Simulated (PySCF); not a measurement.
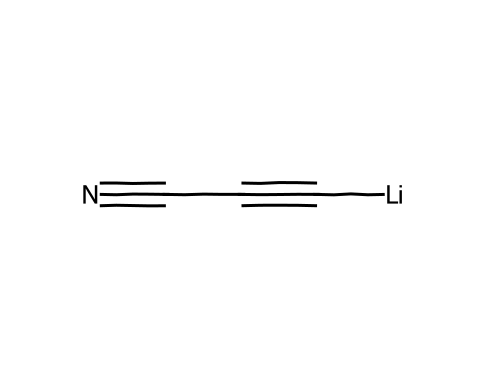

(Drawn from a calculation with PySCF.)

A structural formula.

### Transcribe the drawing into SMILES.

[Li][C]#CC#N

### What is the molecular formula?

C3LiN.

### An optimisation with PBE0-D3(BJ)/def2-SVP gave a structure of which point group?

C∞v.

The PBE0-D3(BJ)/def2-SVP geometry optimisation behind this (5 atoms in its input) took 4.5 s of wall time on one thread (processor not recorded).
